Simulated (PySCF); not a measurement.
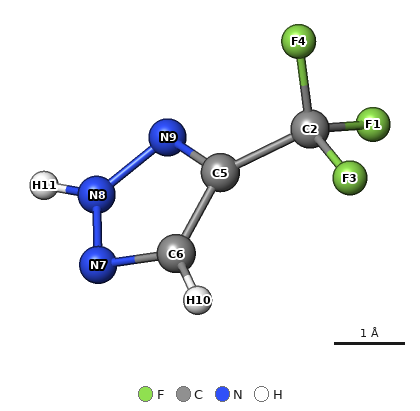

The structure (ball-and-stick view, seen at a tilt; atoms are numbered from 1 in the order of the input). Bond lengths as drawn: C–C 1.41 to 1.49 Å, C–F 1.34 Å, C–H 1.07 Å, C–N 1.32 to 1.33 Å, H–N 1.01 Å and N–N 1.30 to 1.31 Å.

**What a change does: excited-state calculation on C3H2F3N3**

System: C3H2F3N3, SMILES FC(F)(F)c1cn[nH]n1.
Method of run A: TDDFT BP86/def2-SVPD, vertical, gas phase, core orbitals frozen in the response (PySCF 2.14.0).

The geometry comes from this level: GFN2-xTB. Text and figures count atoms from 1; the logs count them from 0 in places.

## Input, run A
```
{"job": {"kind": "uv", "xc": "BP86", "basis": "def2-SVPD", "nstates": 3, "ntriplets": 5, "tda": false}, "charge": 0, "multiplicity": 1}
F     -1.968697    -1.181155    -0.987512
C     -1.606261    -0.313229    -0.032407
F     -2.267934     0.828424    -0.278488
F     -2.083773    -0.792434     1.124880
C     -0.136047    -0.084835     0.005933
C      0.581071     1.110985    -0.173124
N      1.863627     0.824725    -0.051503
N      1.898337    -0.463035     0.185113
N      0.738490    -1.059106     0.230632
H      0.222460     2.097637    -0.372627
H      2.764151    -0.965306     0.323138
```

The first line tells a small driver script what to run in PySCF; the rest is the geometry in Å.

Launched with:
```bash
OMP_NUM_THREADS=1 python <driver script> task.json out
```

Hardware: 1 CPU thread, shared host.

## Output (run A)
```
coarse grid: 10944 points
cycle   1  E = -578.6635825545  dE =  1.696e+00  |g| = 8.710e-01  |ddm| = 5.625e+00
cycle   2  E = -578.2964353488  dE =  3.671e-01  |g| = 1.709e+00  |ddm| = 2.848e+00
cycle   3  E = -578.7982757011  dE = -5.018e-01  |g| = 1.313e-01  |ddm| = 1.818e+00
cycle   4  E = -578.7989860813  dE = -7.104e-04  |g| = 1.187e-01  |ddm| = 3.999e-01
cycle   5  E = -578.8021913702  dE = -3.205e-03  |g| = 2.993e-02  |ddm| = 1.867e-01
cycle   6  E = -578.8023757627  dE = -1.844e-04  |g| = 9.743e-03  |ddm| = 5.723e-02
cycle   7  E = -578.8023903187  dE = -1.456e-05  |g| = 5.169e-03  |ddm| = 1.910e-02
cycle   8  E = -578.8023963719  dE = -6.053e-06  |g| = 8.529e-04  |ddm| = 8.426e-03
final grid: 112160 points
cycle   9  E = -578.8907674010  dE = -5.368e-05  |g| = 4.131e-03  |ddm| = 1.181e-01
cycle  10  E = -578.8907554129  dE =  1.199e-05  |g| = 8.412e-03  |ddm| = 2.050e-02
cycle  11  E = -578.8907704637  dE = -1.505e-05  |g| = 1.736e-03  |ddm| = 1.370e-02
cycle  12  E = -578.8907712127  dE = -7.489e-07  |g| = 5.589e-04  |ddm| = 3.432e-03
cycle  13  E = -578.8907712328  dE = -2.014e-08  |g| = 1.949e-04  |ddm| = 8.459e-04
cycle  14  E = -578.8907712396  dE = -6.793e-09  |g| = 7.743e-05  |ddm| = 3.852e-04
cycle  15  E = -578.8907712408  dE = -1.198e-09  |g| = 2.568e-05  |ddm| = 1.292e-04
cycle  16  E = -578.8907712409  dE = -1.439e-10  |g| = 6.085e-06  |ddm| = 4.307e-05
converged SCF energy = -578.8907712409

Static polarisability (au): isotropic 57.698, principal 41.567 60.203 71.324

Singlet excitations
state   eV       nm        f      main configurations
  1   5.8147    213.2   0.00000   H->L 0.97
  2   6.4884    191.1   0.06289   H-1->L 0.78, H-2->L+1 0.17
  3   6.6489    186.5   0.00095   H-3->L 0.52, H->L+1 0.45

Triplet excitations (Tamm-Dancoff, eV): 5.1094 5.1386 5.2403 5.9890 6.0989
```

The input of run B differs as follows (lines with − go, lines with + come):
```diff
-"xc": "BP86"
-"basis": "def2-SVPD"
-"nstates": 3
-"ntriplets": 5
+"xc": "PBE0"
+"basis": "pcSseg-1"
+"nstates": 6
+"ntriplets": 2
```

What does this change do to the results?

The total energies belong to different models, so their difference says nothing on which is more stable or more accurate. The HOMO goes from −7.67 to −8.87 eV. The LUMO goes from −2.14 to −0.92 eV. The dipole moment goes from 2.53 to 2.57 D. The lowest excitation goes from 5.81 to 6.36 eV. The strongest computed line goes from 6.49 to 8.54 eV (the strongest in each run, whichever transition that is). The functional changes from BP86 to PBE0. The SCF takes 14 iterations against 16. The basis functions go from 205 to 163.

## Output (run B)
```
coarse grid: 10944 points
cycle   1  E = -578.4179357965  dE =  1.990e+00  |g| = 9.285e-01  |ddm| = 3.324e+00
cycle   2  E = -578.2700887844  dE =  1.478e-01  |g| = 1.379e+00  |ddm| = 1.249e+00
cycle   3  E = -578.5686017201  dE = -2.985e-01  |g| = 6.104e-02  |ddm| = 7.398e-01
cycle   4  E = -578.5687552977  dE = -1.536e-04  |g| = 5.162e-02  |ddm| = 8.509e-02
cycle   5  E = -578.5693015825  dE = -5.463e-04  |g| = 1.645e-02  |ddm| = 5.096e-02
cycle   6  E = -578.5693528247  dE = -5.124e-05  |g| = 4.723e-03  |ddm| = 1.431e-02
cycle   7  E = -578.5693571806  dE = -4.356e-06  |g| = 1.277e-03  |ddm| = 3.508e-03
final grid: 112160 points
cycle   8  E = -578.6357878354  dE = -4.299e-05  |g| = 7.011e-03  |ddm| = 3.030e-02
cycle   9  E = -578.6357802531  dE =  7.582e-06  |g| = 9.614e-03  |ddm| = 1.267e-02
cycle  10  E = -578.6357976209  dE = -1.737e-05  |g| = 1.529e-03  |ddm| = 7.077e-03
cycle  11  E = -578.6357981226  dE = -5.017e-07  |g| = 5.143e-04  |ddm| = 1.535e-03
cycle  12  E = -578.6357981710  dE = -4.838e-08  |g| = 1.405e-04  |ddm| = 3.906e-04
cycle  13  E = -578.6357981739  dE = -2.893e-09  |g| = 4.412e-05  |ddm| = 1.175e-04
cycle  14  E = -578.6357981743  dE = -3.504e-10  |g| = 1.972e-05  |ddm| = 4.833e-05
converged SCF energy = -578.6357981743

Static polarisability (au): isotropic 46.249, principal 29.298 50.629 58.819

Singlet excitations
state   eV       nm        f      main configurations
  1   6.3637    194.8   0.00000   H-2->L 0.98
  2   6.9687    177.9   0.08486   H->L 0.85, H-1->L+1 0.12
  3   7.3888    167.8   0.01858   H-3->L 0.85, H-2->L+1 0.14
  4   7.7082    160.8   0.02157   H-1->L 0.72, H->L+1 0.22
  5   7.8590    157.8   0.00051   H-2->L+1 0.84, H-3->L 0.14
  6   8.5408    145.2   0.28935   H->L+1 0.71, H-1->L 0.20

Triplet excitations (Tamm-Dancoff, eV): 5.0702 5.3363
```

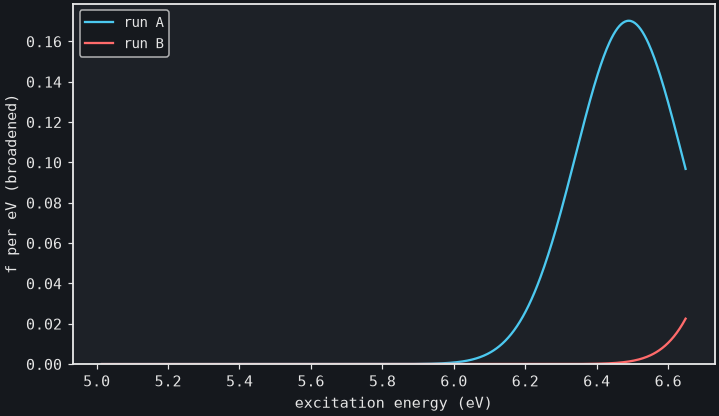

Absorption of the two runs from their computed states, each broadened by a Gaussian of 0.35 eV full width; the range ends where the shorter list of states ends.

## The two runs side by side

| quantity | run A | run B |
| --- | --- | --- |
| outcome | converged | converged |
| total energy (hartree) | −578.890771 | −578.635798 |
| HOMO (eV) | −7.67 | −8.87 |
| LUMO (eV) | −2.14 | −0.92 |
| dipole moment (D) | 2.53 | 2.57 |
| lowest excitation (eV) | 5.81 | 6.36 |
| SCF iterations | 16 | 14 |
| strongest computed line (eV) | 6.49 | 8.54 |
| basis functions | 205 | 163 |
| wall time (shared host) | 34 s | 24 s |

Hardware used for the timed runs behind this: one thread of Arm Neoverse V2. The machines were shared with other jobs.
